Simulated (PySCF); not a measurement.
**Geometry relaxation, with input and output: BPH$_{4}$**

System: BPH$_{4}$.
Method: PBE0-D3(BJ)/def2-SVP geometry optimisation, gas phase (PySCF 2.14.0).

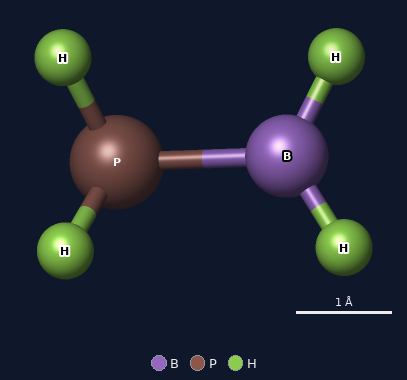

**Figure 1.** The starting structure (ball-and-stick view, seen on its broad side).

Input file
```
{"job": {"xc": "PBE0", "basis": "def2-SVP", "d3": "d3bj", "grid": 1, "shake": 0.01, "kind": "geom"}, "charge": 0, "multiplicity": 1}
B      0.895760     0.024680    -0.003800
P     -0.890870    -0.044440    -0.541300
H      1.371020     1.091390     0.089380
H      1.540770    -0.928330     0.055460
H     -1.504630     0.936610     0.193450
H     -1.387900    -1.109930     0.162150
```

The first line tells a small driver script what to run in PySCF; the rest is the geometry in Å.

Run as:
```bash
OMP_NUM_THREADS=1 python <driver script> task.json out
```

What the program printed
```
step   0  E = -368.27344529  max force = 0.023884
step   1  E = -368.27795826  max force = 0.006016
step   2  E = -368.27816210  max force = 0.001562
step   3  E = -368.27818049  max force = 0.000815
step   4  E = -368.27818877  max force = 0.000724
step   5  E = -368.27819210  max force = 0.000225
optimisation converged
```

Trajectory as extended XYZ (Å, eV, eV/Å), 6 frames, from step=0 to step=5
```
6
Properties=species:S:1:pos:R:3:forces:R:3 step=0 energy=-10021.23088
B     0.8958    0.0247   -0.0038   -1.2281   0.5949  -0.2933
P    -0.8909   -0.0444   -0.5413    0.8802  -0.0852  -0.9025
H     1.3710    1.0914    0.0894    0.4723   0.7994   0.1261
H     1.5408   -0.9283    0.0555    0.7657  -1.2279   0.0993
H    -1.5046    0.9366    0.1935   -0.4456   1.0219   0.5213
H    -1.3879   -1.1099    0.1621   -0.4444  -1.1031   0.4492
6
Properties=species:S:1:pos:R:3:forces:R:3 step=1 energy=-10021.35369
B     0.9271    0.0803    0.0389    0.2223  -0.1380   0.0466
P    -0.8608   -0.0676   -0.4344   -0.3022   0.0182   0.3093
H     1.4217    1.1789    0.1240   -0.0139  -0.0201  -0.0194
H     1.6274   -0.9102    0.0959   -0.1237   0.1358  -0.0135
H    -1.5036    0.9806    0.2979    0.0934  -0.1929  -0.1682
H    -1.3571   -1.2088    0.2727    0.1240   0.1969  -0.1549
6
Properties=species:S:1:pos:R:3:forces:R:3 step=2 energy=-10021.35923
B     0.9297    0.0792    0.0440    0.0298  -0.0068  -0.0219
P    -0.8636   -0.0628   -0.4260   -0.0025   0.0035   0.0803
H     1.4292    1.1752    0.1202   -0.0031  -0.0014   0.0014
H     1.6203   -0.9103    0.0950   -0.0385   0.0112   0.0023
H    -1.5131    0.9745    0.2937    0.0031  -0.0213  -0.0320
H    -1.3479   -1.2026    0.2680    0.0112   0.0149  -0.0302
6
Properties=species:S:1:pos:R:3:forces:R:3 step=3 energy=-10021.35973
B     0.9311    0.0817    0.0430   -0.0051   0.0090   0.0019
P    -0.8631   -0.0610   -0.4212    0.0419   0.0093   0.0152
H     1.4376    1.1742    0.1200   -0.0118   0.0026  -0.0068
H     1.6130   -0.9117    0.0960   -0.0050  -0.0184  -0.0054
H    -1.5192    0.9735    0.2915   -0.0144   0.0101  -0.0029
H    -1.3448   -1.2035    0.2657   -0.0056  -0.0126  -0.0019
6
Properties=species:S:1:pos:R:3:forces:R:3 step=4 energy=-10021.35996
B     0.9331    0.0812    0.0457   -0.0182   0.0222  -0.0093
P    -0.8602   -0.0584   -0.4164    0.0372  -0.0062  -0.0042
H     1.4394    1.1739    0.1180    0.0017   0.0000   0.0021
H     1.6105   -0.9150    0.0954    0.0065  -0.0165  -0.0006
H    -1.5238    0.9753    0.2895   -0.0111   0.0137   0.0072
H    -1.3443   -1.2039    0.2626   -0.0161  -0.0131   0.0049
6
Properties=species:S:1:pos:R:3:forces:R:3 step=5 energy=-10021.36005
B     0.9345    0.0818    0.0466   -0.0098   0.0032  -0.0023
P    -0.8580   -0.0576   -0.4133    0.0115  -0.0016  -0.0009
H     1.4429    1.1736    0.1180    0.0003  -0.0005   0.0013
H     1.6090   -0.9170    0.0948    0.0060  -0.0040  -0.0007
H    -1.5266    0.9768    0.2878   -0.0024   0.0035   0.0016
H    -1.3472   -1.2044    0.2609   -0.0056  -0.0007   0.0010
```

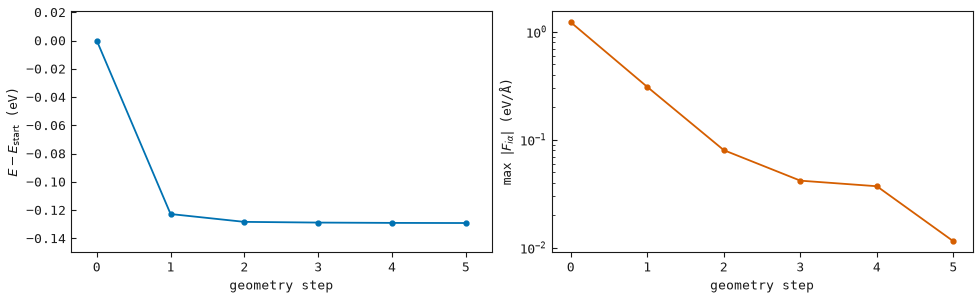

**Figure 2.** Progress of the relaxation, step by step (steps are counted from 0).

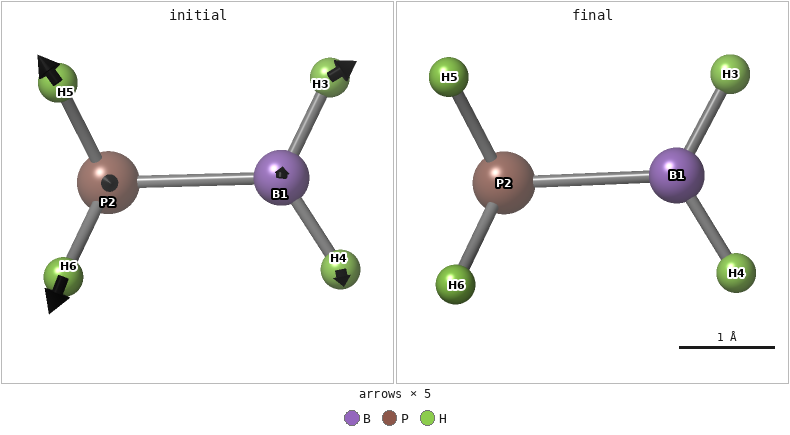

**Figure 3.** Before (left) and after (right) the relaxation, at one scale (ball-and-stick view, seen at a tilt). The black arrows give the displacements, magnified 5 times. After 5 geometry steps the energy has fallen by 0.129 eV. The largest force component goes from 1.2 to 0.011 eV/Å. The atom that moves furthest after the best rigid fit is H6 (0.085 Å). Largest moves by element: H 0.085 Å, P 0.034 Å, B 0.024 Å. Distances before and after: B1–H4 1.152 → 1.206 Å, P2–H5 1.371 → 1.417 Å, B1–H3 1.172 → 1.206 Å, B1–P2 1.867 → 1.856 Å. Among the angles that change: H5–P2–H6 96.8° → 101.1°, P2–B1–H3 116.4° → 119.3°, B1–P2–H6 103.2° → 106.0°. (Atoms are counted from 1 in the order of the input.)

Key numbers

- outcome: converged
- total energy: −368.278192 hartree
- dipole moment: 0.94 D
- point group: Cs
- hardware: 1 CPU thread, shared host
- wall time: 3.1 s
- peak memory: 0.28 GiB

Hardware: one thread of Arm Neoverse V2. The machine was shared with other jobs.
